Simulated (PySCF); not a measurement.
# C₄H₅FSi: geometry relaxation

- system: C₄H₅FSi
- method: PBE0-D3(BJ)/def2-SVP geometry optimisation, gas phase (PySCF 2.14.0)

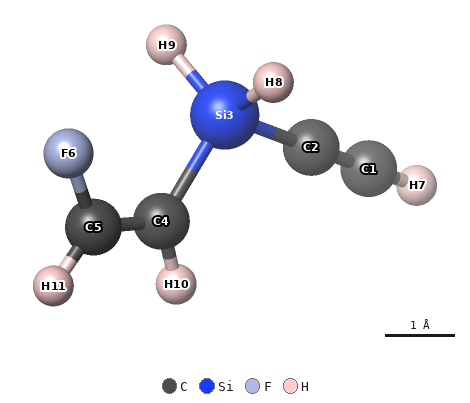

Fig. 1: The input geometry (ball-and-stick view, seen at a tilt; atoms are numbered from 1 in the order of the input).

Input file:
```
{"job": {"xc": "PBE0", "basis": "def2-SVP", "d3": "d3bj", "grid": 1, "shake": 0.01, "kind": "geom"}, "charge": 0, "multiplicity": 1}
C      2.969880    -0.892240     0.548910
C      1.937590    -0.217320     0.472070
Si     0.383000     0.806480     0.360350
C     -0.968790    -0.430890     0.119870
C     -2.272630    -0.089610     0.026280
F     -2.659560     1.210670     0.117710
H      3.838190    -1.444200     0.606820
H      0.237000     1.545610     1.621890
H      0.491590     1.710280    -0.769250
H     -0.785260    -1.488940     0.056430
H     -3.132900    -0.735660    -0.096910
```

The first line tells a small driver script what to run in PySCF; the rest is the geometry in Å.

Hardware: 1 CPU thread, shared host.

Run as:
```bash
OMP_NUM_THREADS=1 python <driver script> task.json out
```

What the program printed:
```
step   0  E = -543.98677734  max force = 0.064820
step   1  E = -543.99191597  max force = 0.009020
step   2  E = -543.99222741  max force = 0.003351
step   3  E = -543.99215262  max force = 0.006226
step   4  E = -543.99234660  max force = 0.001345
step   5  E = -543.99235960  max force = 0.000520
step   6  E = -543.99236568  max force = 0.000480
step   7  E = -543.99237154  max force = 0.000439
optimisation converged
```

Trajectory as extended XYZ (Å, eV, eV/Å), 8 frames, from step=0 to step=7:
```
11
Properties=species:S:1:pos:R:3:forces:R:3 step=0 energy=-14802.63419
C     2.9699   -0.8922    0.5489   -3.3332   2.1824  -0.2505
C     1.9376   -0.2173    0.4721    1.3245  -0.6523   0.0934
Si    0.3830    0.8065    0.3604    0.7687  -1.0743   0.3505
C    -0.9688   -0.4309    0.1199   -2.0774   0.6486  -0.1326
C    -2.2726   -0.0896    0.0263    1.2705   1.0840   0.3382
F    -2.6596    1.2107    0.1177    0.2935  -0.9028  -0.1215
H     3.8382   -1.4442    0.6068    1.7293  -1.1359   0.1267
H     0.2370    1.5456    1.6219   -0.0799   0.2790   0.3022
H     0.4916    1.7103   -0.7692    0.0535   0.5511  -0.5670
H    -0.7853   -1.4889    0.0564    0.3033  -0.6426  -0.0554
H    -3.1329   -0.7357   -0.0969   -0.2529  -0.3370  -0.0841
11
Properties=species:S:1:pos:R:3:forces:R:3 step=1 energy=-14802.77402
C     3.0228   -0.8176    0.5541   -0.1957   0.0283  -0.0226
C     1.9571   -0.2310    0.4787   -0.0141   0.0528  -0.0164
Si    0.3707    0.7142    0.3615    0.4638  -0.3676   0.0977
C    -1.0341   -0.4857    0.1163   -0.3450   0.0514  -0.0209
C    -2.2865   -0.0410    0.0289    0.0975   0.0748   0.0827
F    -2.5588    1.2651    0.1148   -0.0187  -0.0717  -0.0279
H     3.9558   -1.3500    0.6157    0.0007   0.0212   0.0070
H     0.2140    1.4733    1.6282   -0.0634   0.1117   0.0618
H     0.4856    1.6461   -0.7839   -0.0273   0.1628  -0.1201
H    -0.8890   -1.5660    0.0497    0.0644  -0.0321  -0.0163
H    -3.1992   -0.6330   -0.0997    0.0377  -0.0316  -0.0250
11
Properties=species:S:1:pos:R:3:forces:R:3 step=2 energy=-14802.78249
C     3.0088   -0.8493    0.5469    0.0058  -0.0632  -0.0013
C     1.9598   -0.2373    0.4760   -0.0537   0.0647  -0.0103
Si    0.4017    0.7339    0.3683    0.0448  -0.0674   0.0118
C    -1.0316   -0.4422    0.1263   -0.0468   0.0625   0.0194
C    -2.2972   -0.0446    0.0355   -0.1723   0.1001  -0.0514
F    -2.6607    1.2390    0.0986    0.1710  -0.1001   0.0226
H     3.9310   -1.3999    0.6072    0.0073   0.0108   0.0043
H     0.2485    1.5069    1.6347   -0.0152   0.0357  -0.0180
H     0.5174    1.6787   -0.7799   -0.0109   0.0318   0.0118
H    -0.8686   -1.5208    0.0560    0.0490  -0.0165   0.0041
H    -3.1706   -0.6900   -0.1053    0.0209  -0.0584   0.0072
11
Properties=species:S:1:pos:R:3:forces:R:3 step=3 energy=-14802.78046
C     2.9946   -0.8566    0.5461    0.0626  -0.0792   0.0054
C     1.9524   -0.2343    0.4756   -0.0033   0.0355   0.0000
Si    0.4034    0.7398    0.3697   -0.1772   0.1003  -0.0287
C    -1.0310   -0.4384    0.1280    0.0909  -0.3201  -0.0068
C    -2.2999   -0.0573    0.0338    0.1784   0.2556   0.0002
F    -2.6225    1.2339    0.1041   -0.2231   0.0349  -0.0051
H     3.9137   -1.4121    0.6074    0.0061   0.0024   0.0009
H     0.2411    1.5240    1.6316    0.0140  -0.0163  -0.0436
H     0.5124    1.6928   -0.7785    0.0017  -0.0408   0.0586
H    -0.8521   -1.5156    0.0572    0.0507  -0.0039   0.0046
H    -3.1736   -0.7019   -0.1106   -0.0010   0.0316   0.0144
11
Properties=species:S:1:pos:R:3:forces:R:3 step=4 energy=-14802.78573
C     2.9966   -0.8546    0.5471   -0.0098  -0.0336   0.0003
C     1.9526   -0.2337    0.4759    0.0517   0.0158   0.0051
Si    0.3986    0.7357    0.3687   -0.0692   0.0414  -0.0132
C    -1.0280   -0.4493    0.1267    0.0230  -0.0629   0.0058
C    -2.2919   -0.0482    0.0344    0.0230   0.0398  -0.0199
F    -2.6238    1.2409    0.1056   -0.0315  -0.0064   0.0043
H     3.9169   -1.4080    0.6089    0.0038   0.0028   0.0009
H     0.2335    1.5198    1.6288    0.0090  -0.0065  -0.0232
H     0.5049    1.6878   -0.7781    0.0025  -0.0205   0.0313
H    -0.8522   -1.5271    0.0556    0.0069   0.0211   0.0001
H    -3.1687   -0.6888   -0.1092   -0.0095   0.0090   0.0084
11
Properties=species:S:1:pos:R:3:forces:R:3 step=5 energy=-14802.78609
C     2.9956   -0.8582    0.5493   -0.0173  -0.0224  -0.0002
C     1.9543   -0.2326    0.4770    0.0161   0.0267   0.0022
Si    0.3985    0.7380    0.3677   -0.0130  -0.0111  -0.0005
C    -1.0268   -0.4480    0.1246   -0.0069   0.0007   0.0002
C    -2.2915   -0.0474    0.0321    0.0019   0.0022   0.0146
F    -2.6301    1.2395    0.1087    0.0065  -0.0011  -0.0079
H     3.9142   -1.4146    0.6120    0.0022   0.0031   0.0011
H     0.2344    1.5228    1.6258    0.0016   0.0031   0.0000
H     0.5071    1.6890   -0.7771    0.0025   0.0007   0.0000
H    -0.8495   -1.5247    0.0529    0.0050  -0.0008  -0.0066
H    -3.1678   -0.6893   -0.1087    0.0013  -0.0012  -0.0030
11
Properties=species:S:1:pos:R:3:forces:R:3 step=6 energy=-14802.78626
C     2.9918   -0.8619    0.5510   -0.0099  -0.0175   0.0003
C     1.9539   -0.2307    0.4785    0.0064   0.0247   0.0021
Si    0.3977    0.7400    0.3681    0.0077  -0.0177  -0.0002
C    -1.0251   -0.4484    0.1244   -0.0035   0.0195   0.0019
C    -2.2894   -0.0470    0.0318   -0.0077  -0.0190  -0.0049
F    -2.6275    1.2401    0.1051    0.0080   0.0043   0.0039
H     3.9084   -1.4214    0.6141    0.0001   0.0026   0.0010
H     0.2333    1.5258    1.6253   -0.0019   0.0022   0.0056
H     0.5070    1.6910   -0.7759    0.0020   0.0044  -0.0086
H    -0.8456   -1.5246    0.0512   -0.0022  -0.0032   0.0007
H    -3.1660   -0.6887   -0.1092    0.0009  -0.0003  -0.0017
11
Properties=species:S:1:pos:R:3:forces:R:3 step=7 energy=-14802.78641
C     2.9851   -0.8689    0.5554   -0.0051  -0.0057   0.0007
C     1.9535   -0.2277    0.4811    0.0039   0.0111   0.0020
Si    0.3986    0.7444    0.3675    0.0108  -0.0066   0.0032
C    -1.0224   -0.4459    0.1225    0.0043   0.0170  -0.0011
C    -2.2874   -0.0471    0.0298   -0.0082  -0.0225   0.0017
F    -2.6279    1.2389    0.1061    0.0038   0.0079  -0.0006
H     3.8978   -1.4346    0.6201    0.0001   0.0000   0.0011
H     0.2325    1.5321    1.6234   -0.0028  -0.0013   0.0040
H     0.5102    1.6952   -0.7768    0.0002   0.0001  -0.0079
H    -0.8392   -1.5214    0.0478   -0.0068  -0.0016  -0.0011
H    -3.1624   -0.6907   -0.1126   -0.0003   0.0017  -0.0020
```

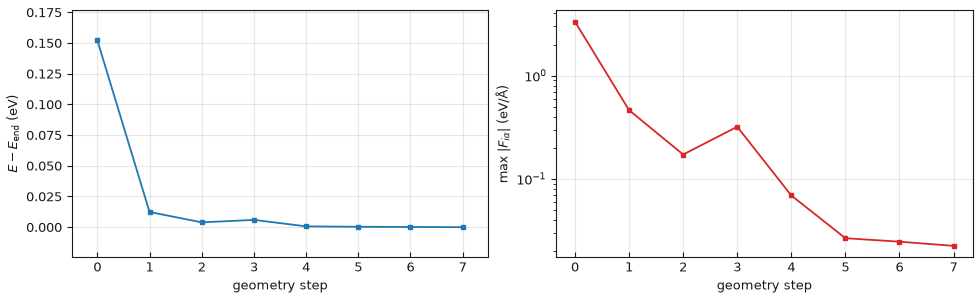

Fig. 2: Progress of the relaxation, step by step (steps are counted from 0).

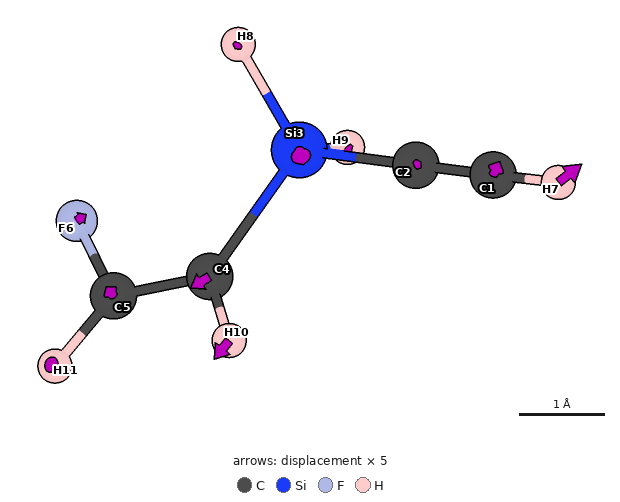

Fig. 3: The starting structure with the displacements as pink arrows, magnified 5 times (ball-and-stick view, seen at a tilt). The two geometries are laid on each other by the best rigid fit. Over 7 geometry steps the energy falls by 0.152 eV. Largest force component: 3.3 eV/Å at the start, 0.022 eV/Å at the end. The largest move after the best rigid fit is that of H7, 0.073 Å. Largest moves by element: H 0.073 Å, Si 0.062 Å, C 0.056 Å, F 0.030 Å. Distances before and after: C1–H7 1.031 → 1.076 Å, Si3–H9 1.451 → 1.492 Å, C2–Si3 1.865 → 1.837 Å, C5–F6 1.360 → 1.333 Å. Among the angles that change: C2–Si3–C4 104.5° → 108.3°, H8–Si3–H9 111.3° → 108.5°, C5–C4–H10 114.1° → 116.7°. (Atoms are counted from 1 in the order of the input.)

Summary:

```tsv
quantity	value
outcome	converged
total energy	−543.992372 hartree
dipole moment	1.68 D
point group	C1
wall time	37 s
peak memory	0.45 GiB
```

Hardware: one thread of Arm Neoverse V1. The machine was shared with other jobs.
